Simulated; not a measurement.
# Geometry relaxation of Li$_{2}$Si$_{16}$N$_{24}$ (part 1 of 2)

Li$_{2}$Si$_{16}$N$_{24}$ (defect cell, 42 atoms in the cell), computed with DFT, PBEsol, PAW, plane waves.

Figures and captions count atoms from 1; the log counts them from 0 in places.

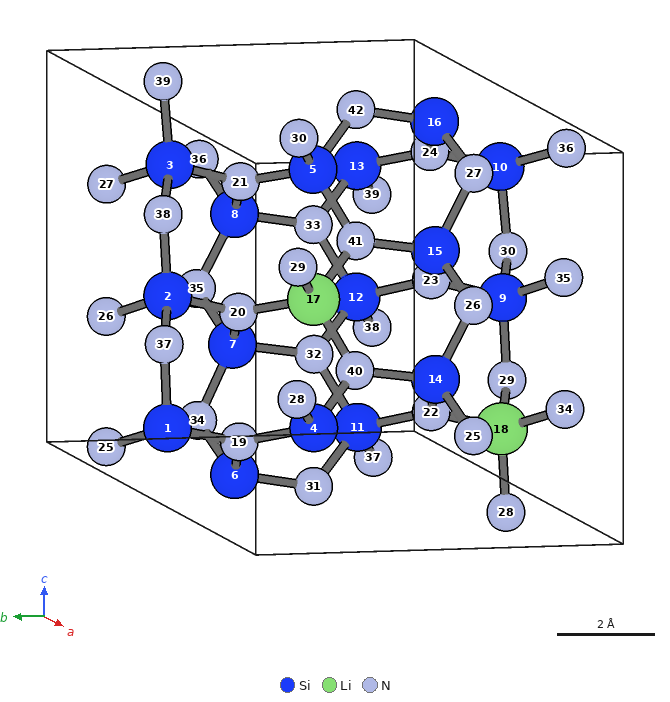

*The structure as given in the input (ball-and-stick view of the cell of the calculation, seen at an oblique angle; atoms are numbered from 1 in the order of the input). An atom can appear more than once, as a periodic image.*

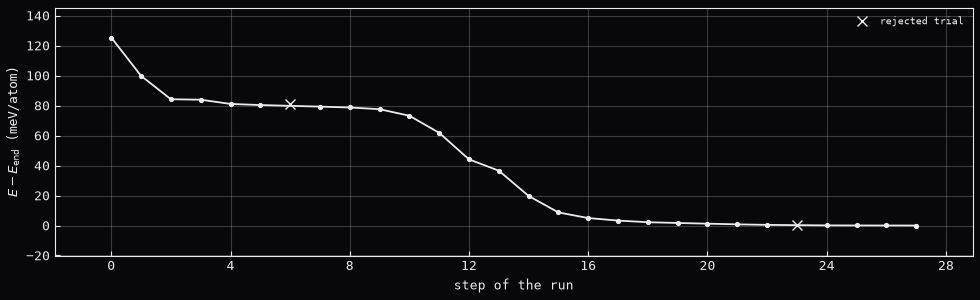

*Progress of the relaxation, step by step (the first geometry is step 0 here and step 1 in the log).*

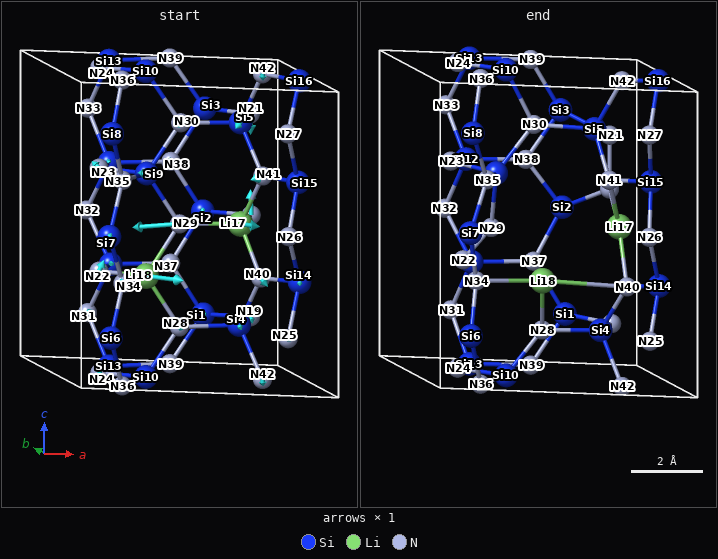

*Before (left) and after (right) the relaxation, at one scale (ball-and-stick view of the cell of the calculation (origin shifted), seen slightly off an axis). The teal arrows give the displacements, at true length.*

N29 moves most: 1.50 Å. Largest moves by element: N 1.50 Å, Li 1.41 Å, Si 0.29 Å. The cell stays as it was. Among the contacts that change: Li17–N29 1.744 → 3.647 Å, N22–N29 2.863 → 1.275 Å, N20–N21 2.895 → 1.562 Å, Li18–N22 1.729 → 3.048 Å. New bonds form: N20–N21 (2.89 → 1.56 Å), N22–N29 (2.86 → 1.28 Å). Bonds break: Li17–N29 (1.74 → 3.65 Å), Li18–N22 (1.73 → 3.05 Å), Li18–N29 (1.76 → 2.62 Å). Among the angles that change: N20–Li17–N40 111.9° → 146.0°, Si7–N20–Li17 121.7° → 87.7°, N23–Si9–N29 110.1° → 77.7°. The energy falls by 125 meV per atom in 27 geometry steps. Largest force component: 2.8 eV/Å at the start, 0.021 eV/Å at the end. The line search rejected the trial steps at points 6, 23 (counted from 0) and went back. (Atoms are counted from 1 in the order of the input.)

These pictures come from the run below.

Input:
```yaml
crystal:
  lattice:
    - [7.624715, 0.000000, 0.000000]
    - [-3.812357, 6.603197, 0.000000]
    - [0.000000, 0.000000, 8.731299]
  atoms:
    - { symbol: Si, position: [0.173462, 0.770316, 0.079799] }
    - { symbol: Si, position: [0.172001, 0.768892, 0.416905] }
    - { symbol: Si, position: [0.179925, 0.767392, 0.754182] }
    - { symbol: Si, position: [0.226452, 0.402149, 0.085107] }
    - { symbol: Si, position: [0.232897, 0.407788, 0.747180] }
    - { symbol: Si, position: [0.592437, 0.825982, 0.083007] }
    - { symbol: Si, position: [0.587277, 0.828827, 0.414426] }
    - { symbol: Si, position: [0.598208, 0.829347, 0.751336] }
    - { symbol: Si, position: [0.827147, 0.229718, 0.586204] }
    - { symbol: Si, position: [0.824518, 0.234862, 0.920143] }
    - { symbol: Si, position: [0.772349, 0.593714, 0.249219] }
    - { symbol: Si, position: [0.767423, 0.594704, 0.580836] }
    - { symbol: Si, position: [0.765578, 0.591365, 0.915362] }
    - { symbol: Si, position: [0.407449, 0.173538, 0.254773] }
    - { symbol: Si, position: [0.400347, 0.169904, 0.581622] }
    - { symbol: Si, position: [0.406593, 0.175577, 0.913000] }
    - { symbol: Li, position: [0.233112, 0.406417, 0.415284] }
    - { symbol: Li, position: [0.824798, 0.231848, 0.250360] }
    - { symbol: N, position: [0.333118, 0.665829, 0.087481] }
    - { symbol: N, position: [0.336721, 0.670025, 0.419912] }
    - { symbol: N, position: [0.331301, 0.661391, 0.751383] }
    - { symbol: N, position: [0.665754, 0.332385, 0.250775] }
    - { symbol: N, position: [0.665590, 0.332049, 0.587897] }
    - { symbol: N, position: [0.670151, 0.338271, 0.916878] }
    - { symbol: N, position: [0.327763, 0.024873, 0.083384] }
    - { symbol: N, position: [0.330280, 0.026356, 0.417007] }
    - { symbol: N, position: [0.326649, 0.023168, 0.753621] }
    - { symbol: N, position: [0.970689, 0.302415, 0.081054] }
    - { symbol: N, position: [0.970523, 0.299420, 0.418607] }
    - { symbol: N, position: [0.975308, 0.299559, 0.749449] }
    - { symbol: N, position: [0.701496, 0.672918, 0.080241] }
    - { symbol: N, position: [0.696712, 0.669138, 0.416191] }
    - { symbol: N, position: [0.702645, 0.674422, 0.748929] }
    - { symbol: N, position: [0.673881, 0.972821, 0.249224] }
    - { symbol: N, position: [0.672885, 0.975381, 0.585910] }
    - { symbol: N, position: [0.668505, 0.965558, 0.914523] }
    - { symbol: N, position: [0.030186, 0.697697, 0.249723] }
    - { symbol: N, position: [0.032037, 0.701524, 0.582518] }
    - { symbol: N, position: [0.027806, 0.699724, 0.920826] }
    - { symbol: N, position: [0.293179, 0.327809, 0.248646] }
    - { symbol: N, position: [0.301291, 0.330269, 0.582258] }
    - { symbol: N, position: [0.300075, 0.329052, 0.917031] }
  symmetry: { detect: false }
kpoints:
  mp_grid: { grid: [1, 1, 1], shift: [0.25, 0.25, 0.25] }
hamiltonian:
  xc: pbesol
scf:
  occupations: { method: fermi_dirac, width: 0.01 }
relax:
  f_tol: 0.03
  max_steps: 80
  escape_saddle: false
  adjacent_minimum: "off"
output:
  forces: true
  eigenvalues: true
  populations: true
```

Launch command:
```bash
dft run in.yaml --threads 4 --pin off --max-ram 58900MiB --runs-dir r --events-out ev --progress --plain --backend cuda --devices 0, --max-vram 37GiB
```

Output:
```
Pseudopotentials: kind: paw
Functional definition: PBEsol
  exchange = pbesol_x
  correlation = pbesol_c
Crystal: 42 atoms, lattice volume = 439.599 Å³
Basis set: ecut = 420 eV, 8663 PW (Γ), exchange–correlation on 108×108×120 points (8 copies of the dense FFT grid, shifted against one another)
Bands: 137, of which v1, the nominal top of the filled ones, is band 95 counted from 1 (94 counted from 0)
Symmetry: 1 space group operations
k-points: 1
Non-local potential: Si, projectors of the file, l = 0: 2, l = 1: 2, l = 2: 2
Non-local potential: Li, projectors of the file, l = 0: 3, l = 1: 2, l = 2: 1
Non-local potential: N, projectors of the file, l = 0: 2, l = 1: 2, l = 2: 1
PAW form: soft (Blöchl's): semilocal exchange-correlation on the pseudo side does not see the compensation charge
PAW frozen core: Si, regenerated for the run's functional, and the local potential with it (the file was generated under x = pbe(κ = 0.804, μ = 0.2195149727645171), c = pbe(β = 0.06672455060314922))
PAW frozen core: N, regenerated for the run's functional, and the local potential with it (the file was generated under x = pbe(κ = 0.804, μ = 0.2195149727645171), c = pbe(β = 0.06672455060314922))
PAW one-centre angular grid: Si, 110 points (default); XC on 64 Gauss nodes
PAW one-centre angular grid: Li, 110 points (default); XC on 64 Gauss nodes
PAW one-centre angular grid: N, 110 points (default); XC on 64 Gauss nodes
Initial density: superposition of atomic densities (neutral atoms: chi_scale 0, normalization atom), corrected by the library's trained network
Initial wavefunctions: pseudopotential atomic-orbital guess
Functional: x = pbesol(κ = 0.804, μ = 0.12345679012345678), c = pbesol(β = 0.046)
SCF iter   1: F=—  HF=-19467.035633 eV  |F-HF|=—  |Δ(HF+E_count)|=         —  Δρ=2.61e-2  dr2=4.24e0  ethr=1.77e-3  ⟨swp⟩=7.0  Hψ=686  notcnv=0  defer=20
preconditioner: auto → Resta (q_TF=auto, 2.372 Å⁻¹)  ε∞=4.2  [insulator: Δε(μ)=0.124 eV  Ē_g=13.596 eV  σ=0.010 eV  W_gap=1.00  n_scr=96 (ndim 8)  ℏωp=24.2 eV  f_vac=0.036  D(μ)=0.82/eV (n_scr^D=0)  ε∞_Penn≈4.2]
SCF iter   2: F=—  HF=-19469.384251 eV  |F-HF|=—  |Δ(HF+E_count)|=    2.35e0  Δρ=6.73e-2  dr2=3.95e1  ethr=1.77e-3  ⟨swp⟩=3.0  Hψ=238  notcnv=0  defer=34  recentre
SCF iter   3: F=—  HF=-19466.768733 eV  |F-HF|=—  |Δ(HF+E_count)|=    2.62e0  Δρ=1.55e-2  dr2=1.38e0  ethr=1.77e-3  ⟨swp⟩=2.0  Hψ=181  notcnv=0  defer=34
SCF iter   4: F=—  HF=-19466.701590 eV  |F-HF|=—  |Δ(HF+E_count)|=   6.71e-2  Δρ=1.32e-2  dr2=1.08e0  ethr=7.27e-4  ⟨swp⟩=2.0  Hψ=104  notcnv=0  defer=34
SCF iter   5: F=—  HF=-19466.644102 eV  |F-HF|=—  |Δ(HF+E_count)|=   5.75e-2  Δρ=6.45e-3  dr2=2.43e-1  ethr=5.67e-4  ⟨swp⟩=1.0  Hψ=158  notcnv=0  defer=34
SCF iter   6: F=—  HF=-19466.641600 eV  |F-HF|=—  |Δ(HF+E_count)|=   2.50e-3  Δρ=7.85e-3  dr2=5.35e-1  ethr=1.28e-4  ⟨swp⟩=2.0  Hψ=105  notcnv=0  defer=34
SCF iter   7: F=—  HF=-19466.638169 eV  |F-HF|=—  |Δ(HF+E_count)|=   3.43e-3  Δρ=1.01e-2  dr2=7.87e-1  ethr=1.28e-4  ⟨swp⟩=1.0  Hψ=103  notcnv=0  defer=34
SCF iter   8: F=—  HF=-19466.627012 eV  |F-HF|=—  |Δ(HF+E_count)|=   1.12e-2  Δρ=2.34e-3  dr2=3.00e-2  ethr=1.28e-4  ⟨swp⟩=1.0  Hψ=103  notcnv=0  defer=34
SCF iter   9: F=—  HF=-19466.627838 eV  |F-HF|=—  |Δ(HF+E_count)|=   8.26e-4  Δρ=4.51e-3  dr2=1.47e-1  ethr=1.58e-5  ⟨swp⟩=2.0  Hψ=104  notcnv=0  defer=34  recentre
SCF iter  10: F=—  HF=-19466.625297 eV  |F-HF|=—  |Δ(HF+E_count)|=   2.54e-3  Δρ=1.85e-3  dr2=2.52e-2  ethr=1.58e-5  ⟨swp⟩=1.0  Hψ=103  notcnv=0  defer=34
SCF iter  11: F=—  HF=-19466.624896 eV  |F-HF|=—  |Δ(HF+E_count)|=   4.01e-4  Δρ=1.90e-3  dr2=2.69e-2  ethr=1.33e-5  ⟨swp⟩=1.0  Hψ=103  notcnv=0  defer=34
SCF iter  12: F=—  HF=-19466.624172 eV  |F-HF|=—  |Δ(HF+E_count)|=   7.24e-4  Δρ=1.11e-3  dr2=9.60e-3  ethr=1.33e-5  ⟨swp⟩=1.0  Hψ=103  notcnv=0  defer=34
SCF iter  13: F=—  HF=-19466.626748 eV  |F-HF|=—  |Δ(HF+E_count)|=   2.58e-3  Δρ=5.78e-4  dr2=2.46e-3  ethr=5.05e-6  ⟨swp⟩=1.0  Hψ=103  notcnv=0  defer=34
SCF iter  14: F=—  HF=-19466.626735 eV  |F-HF|=—  |Δ(HF+E_count)|=   1.27e-5  Δρ=1.55e-4  dr2=1.16e-4  ethr=1.29e-6  ⟨swp⟩=1.0  Hψ=137  notcnv=0  defer=34
SCF iter  15: F=—  HF=-19466.626746 eV  |F-HF|=—  |Δ(HF+E_count)|=   1.03e-5  Δρ=1.40e-4  dr2=1.39e-4  ethr=6.11e-8  ⟨swp⟩=1.0  Hψ=103  notcnv=0  defer=34
SCF iter  16: F=—  HF=-19466.626756 eV  |F-HF|=—  |Δ(HF+E_count)|=   1.04e-5  Δρ=2.21e-4  dr2=3.89e-4  ethr=6.11e-8  ⟨swp⟩=1.0  Hψ=103  notcnv=0  defer=34  recentre
SCF iter  17: F=—  HF=-19466.626752 eV  |F-HF|=—  |Δ(HF+E_count)|=   4.32e-6  Δρ=7.65e-5  dr2=4.04e-5  ethr=6.11e-8  ⟨swp⟩=1.0  Hψ=103  notcnv=0  defer=34
SCF iter  18: F=-19466.626757 eV  HF=-19466.626755 eV  |F-HF|=1.78e-6  |Δ(HF+E_count)|=   3.49e-6  Δρ=2.96e-5  dr2=4.22e-6  ethr=1.18e-8  ⟨swp⟩=14.0  Hψ=708  notcnv=0
SCF 1 converged in 18 iterations: F = -19466.626757 eV  dr2 = 4.22e-6
  greatest PAW one-centre occupation: 1.001 electrons in one spin orbital (limit 2), on the Li atom at site 16 (counted from 0), in its partial waves of l = 0
relax step   1: F+E_penalty+E_count = -19466.62675704 eV  Δ(F+E_penalty+E_count) = +0.000e0 eV  max|allowed force component| = 2.816e0 eV/Å  Δτ_max = 0.0000 Å  (18 SCF iters, dr2 threshold 2.25e-5 eV, accepted)
Initial density: handed on by an earlier stage of this run
Initial wavefunctions: those handed on with the density
preconditioner: auto → LDOS  [insulator: Δε(μ)=0.037 eV  Ē_g=13.742 eV  σ=0.010 eV  W_gap=0.73  n_scr=96 (ndim 8)  ℏωp=24.2 eV  f_vac=0.035  D(μ)=47.02/eV (n_scr^D=648)  ε∞_Penn≈4.1  β→1.0]
relax step   2: F+E_penalty+E_count = -19467.69889201 eV  Δ(F+E_penalty+E_count) = -1.072e0 eV  max|allowed force component| = 1.860e0 eV/Å  Δτ_max = 0.0648 Å  (9 SCF iters, dr2 threshold 1.00e-4 eV, accepted)
preconditioner: auto → LDOS  [insulator: Δε(μ)=0.046 eV  Ē_g=13.817 eV  σ=0.010 eV  W_gap=0.82  n_scr=96 (ndim 8)  ℏωp=24.2 eV  f_vac=0.036  D(μ)=32.65/eV (n_scr^D=364)  ε∞_Penn≈4.1  β→1.0]
relax step   3: F+E_penalty+E_count = -19468.35467119 eV  Δ(F+E_penalty+E_count) = -6.558e-1 eV  max|allowed force component| = 5.183e-1 eV/Å  Δτ_max = 0.2000 Å  (14 SCF iters, dr2 threshold 1.00e-4 eV, accepted)
preconditioner: auto → LDOS  [insulator: Δε(μ)=0.055 eV  Ē_g=13.811 eV  σ=0.010 eV  W_gap=0.88  n_scr=96 (ndim 8)  ℏωp=24.2 eV  f_vac=0.034  D(μ)=22.75/eV (n_scr^D=224)  ε∞_Penn≈4.1  β→1.0]
relax step   4: F+E_penalty+E_count = -19468.36770376 eV  Δ(F+E_penalty+E_count) = -1.303e-2 eV  max|allowed force component| = 7.212e-1 eV/Å  Δτ_max = 0.2000 Å  (16 SCF iters, dr2 threshold 2.09e-5 eV, accepted)
preconditioner: auto → LDOS  [insulator: Δε(μ)=0.068 eV  Ē_g=13.806 eV  σ=0.010 eV  W_gap=0.94  n_scr=96 (ndim 8)  ℏωp=24.2 eV  f_vac=0.036  D(μ)=12.56/eV (n_scr^D=84)  ε∞_Penn≈4.1  β→1.0]
relax step   5: F+E_penalty+E_count = -19468.48570947 eV  Δ(F+E_penalty+E_count) = -1.180e-1 eV  max|allowed force component| = 3.903e-1 eV/Å  Δτ_max = 0.0761 Å  (14 SCF iters, dr2 threshold 4.04e-5 eV, accepted)
preconditioner: auto → LDOS  [insulator: Δε(μ)=0.040 eV  Ē_g=13.801 eV  σ=0.010 eV  W_gap=0.76  n_scr=96 (ndim 8)  ℏωp=24.2 eV  f_vac=0.037  D(μ)=41.88/eV (n_scr^D=538)  ε∞_Penn≈4.1  β→1.0]
relax step   6: F+E_penalty+E_count = -19468.51668187 eV  Δ(F+E_penalty+E_count) = -3.097e-2 eV  max|allowed force component| = 3.109e-1 eV/Å  Δτ_max = 0.1034 Å  (14 SCF iters, dr2 threshold 4.46e-5 eV, accepted)
preconditioner: auto → LDOS  [insulator: Δε(μ)=0.081 eV  Ē_g=13.783 eV  σ=0.010 eV  W_gap=0.97  n_scr=96 (ndim 8)  ℏωp=24.2 eV  f_vac=0.035  D(μ)=6.65/eV (n_scr^D=28)  ε∞_Penn≈4.1  β→1.0]
relax step   7: F+E_penalty+E_count = -19468.49665247 eV  Δ(F+E_penalty+E_count) = +2.003e-2 eV  max|allowed force component| = 4.793e-1 eV/Å  Δτ_max = 0.2000 Å  (15 SCF iters, dr2 threshold 2.83e-5 eV, rejected (line search))
preconditioner: auto → LDOS  [insulator: Δε(μ)=0.076 eV  Ē_g=13.798 eV  σ=0.010 eV  W_gap=0.96  n_scr=96 (ndim 8)  ℏωp=24.2 eV  f_vac=0.037  D(μ)=8.51/eV (n_scr^D=52)  ε∞_Penn≈4.1  β→1.0]
relax step   8: F+E_penalty+E_count = -19468.56147112 eV  Δ(F+E_penalty+E_count) = -4.479e-2 eV  max|allowed force component| = 7.991e-2 eV/Å  Δτ_max = 0.0976 Å  (18 SCF iters, accepted)
eigensolver tolerance schedule calibrated: the retry pair's looser diagonalisation under-reported the residual by θ = 0.07 (0.10/decade); ethr = c·dr2/N_el runs at the constant in force after the calibration composes with the one it found (an armed cap, an earlier calibration), c = 9.9e-2
preconditioner: auto → LDOS  [insulator: Δε(μ)=0.063 eV  Ē_g=13.781 eV  σ=0.010 eV  W_gap=0.92  n_scr=96 (ndim 8)  ℏωp=24.2 eV  f_vac=0.036  D(μ)=16.06/eV (n_scr^D=120)  ε∞_Penn≈4.1  β→1.0]
relax step   9: F+E_penalty+E_count = -19468.58526018 eV  Δ(F+E_penalty+E_count) = -2.379e-2 eV  max|allowed force component| = 1.983e-1 eV/Å  Δτ_max = 0.0981 Å  (19 SCF iters, accepted)
preconditioner: auto → LDOS  [insulator: Δε(μ)=0.075 eV  Ē_g=13.770 eV  σ=0.010 eV  W_gap=0.95  n_scr=96 (ndim 8)  ℏωp=24.2 eV  f_vac=0.036  D(μ)=8.86/eV (n_scr^D=58)  ε∞_Penn≈4.1  β→1.0]
relax step  10: F+E_penalty+E_count = -19468.63374555 eV  Δ(F+E_penalty+E_count) = -4.849e-2 eV  max|allowed force component| = 3.479e-1 eV/Å  Δτ_max = 0.1126 Å  (15 SCF iters, dr2 threshold 2.60e-6 eV, accepted)
preconditioner: auto → LDOS  [insulator: Δε(μ)=0.080 eV  Ē_g=13.742 eV  σ=0.010 eV  W_gap=0.96  n_scr=96 (ndim 8)  ℏωp=24.2 eV  f_vac=0.036  D(μ)=7.14/eV (n_scr^D=28)  ε∞_Penn≈4.1  β→1.0]
relax step  11: F+E_penalty+E_count = -19468.81642241 eV  Δ(F+E_penalty+E_count) = -1.827e-1 eV  max|allowed force component| = 8.511e-1 eV/Å  Δτ_max = 0.1854 Å  (10 SCF iters, dr2 threshold 1.00e-4 eV, accepted)
preconditioner: auto → LDOS  [insulator: Δε(μ)=0.056 eV  Ē_g=13.735 eV  σ=0.010 eV  W_gap=0.89  n_scr=96 (ndim 8)  ℏωp=24.2 eV  f_vac=0.037  D(μ)=21.22/eV (n_scr^D=212)  ε∞_Penn≈4.1  β→1.0]
relax step  12: F+E_penalty+E_count = -19469.29499115 eV  Δ(F+E_penalty+E_count) = -4.786e-1 eV  max|allowed force component| = 1.316e0 eV/Å  Δτ_max = 0.1956 Å  (11 SCF iters, dr2 threshold 1.00e-4 eV, accepted)
preconditioner: auto → Resta (q_TF=auto, 2.372 Å⁻¹)  ε∞=4.1  [insulator: Δε(μ)=0.376 eV  Ē_g=13.790 eV  σ=0.010 eV  W_gap=1.00  n_scr=96 (ndim 8)  ℏωp=24.2 eV  f_vac=0.037  D(μ)=0.00/eV (n_scr^D=0)  ε∞_Penn≈4.1]
relax step  13: F+E_penalty+E_count = -19470.03887623 eV  Δ(F+E_penalty+E_count) = -7.439e-1 eV  max|allowed force component| = 1.702e0 eV/Å  Δτ_max = 0.1949 Å  (13 SCF iters, dr2 threshold 1.00e-4 eV, accepted)
preconditioner: auto → Resta (q_TF=auto, 2.372 Å⁻¹)  ε∞=4.0  [insulator: Δε(μ)=0.732 eV  Ē_g=13.860 eV  σ=0.010 eV  W_gap=1.00  n_scr=96 (ndim 8)  ℏωp=24.2 eV  f_vac=0.037  D(μ)=0.00/eV (n_scr^D=0)  ε∞_Penn≈4.0]
preconditioner: auto → LDOS  [insulator: Δε(μ)=0.045 eV  Ē_g=13.850 eV  σ=0.010 eV  W_gap=0.81  n_scr=96 (ndim 8)  ℏωp=24.2 eV  f_vac=0.037  D(μ)=34.82/eV (n_scr^D=400)  ε∞_Penn≈4.0  β→1.0]
relax step  14: F+E_penalty+E_count = -19470.35593192 eV  Δ(F+E_penalty+E_count) = -3.171e-1 eV  max|allowed force component| = 3.020e0 eV/Å  Δτ_max = 0.1952 Å  (14 SCF iters, dr2 threshold 1.00e-4 eV, accepted)
preconditioner: auto → Resta (q_TF=auto, 2.372 Å⁻¹)  ε∞=4.0  [insulator: Δε(μ)=0.581 eV  Ē_g=13.836 eV  σ=0.010 eV  W_gap=1.00  n_scr=96 (ndim 8)  ℏωp=24.2 eV  f_vac=0.037  D(μ)=0.00/eV (n_scr^D=0)  ε∞_Penn≈4.0]
relax step  15: F+E_penalty+E_count = -19471.06302386 eV  Δ(F+E_penalty+E_count) = -7.071e-1 eV  max|allowed force component| = 1.216e0 eV/Å  Δτ_max = 0.1429 Å  (7 SCF iters, dr2 threshold 1.00e-4 eV, accepted)
preconditioner: auto → Resta (q_TF=auto, 2.372 Å⁻¹)  ε∞=4.0  [insulator: Δε(μ)=1.438 eV  Ē_g=13.888 eV  σ=0.010 eV  W_gap=1.00  n_scr=96 (ndim 8)  ℏωp=24.2 eV  f_vac=0.037  D(μ)=0.00/eV (n_scr^D=0)  ε∞_Penn≈4.0]
relax step  16: F+E_penalty+E_count = -19471.52562695 eV  Δ(F+E_penalty+E_count) = -4.626e-1 eV  max|allowed force component| = 1.154e0 eV/Å  Δτ_max = 0.1966 Å  (7 SCF iters, dr2 threshold 1.00e-4 eV, accepted)
preconditioner: auto → Resta (q_TF=auto, 2.372 Å⁻¹)  ε∞=4.0  [insulator: Δε(μ)=0.757 eV  Ē_g=13.851 eV  σ=0.010 eV  W_gap=1.00  n_scr=96 (ndim 8)  ℏωp=24.2 eV  f_vac=0.039  D(μ)=0.00/eV (n_scr^D=0)  ε∞_Penn≈4.0]
relax step  17: F+E_penalty+E_count = -19471.68287240 eV  Δ(F+E_penalty+E_count) = -1.572e-1 eV  max|allowed force component| = 1.181e0 eV/Å  Δτ_max = 0.0933 Å  (6 SCF iters, dr2 threshold 1.00e-4 eV, accepted)
preconditioner: auto → Resta (q_TF=auto, 2.372 Å⁻¹)  ε∞=4.0  [insulator: Δε(μ)=0.936 eV  Ē_g=13.853 eV  σ=0.010 eV  W_gap=1.00  n_scr=96 (ndim 8)  ℏωp=24.2 eV  f_vac=0.038  D(μ)=0.00/eV (n_scr^D=0)  ε∞_Penn≈4.0]
```

Time and hardware: the PBEsol relaxation behind this (42 atoms in its input) took 31 s of wall time on one NVIDIA H100 GPU, with 4 threads of AMD EPYC 7R13. The host was shared, and the program was a development build.
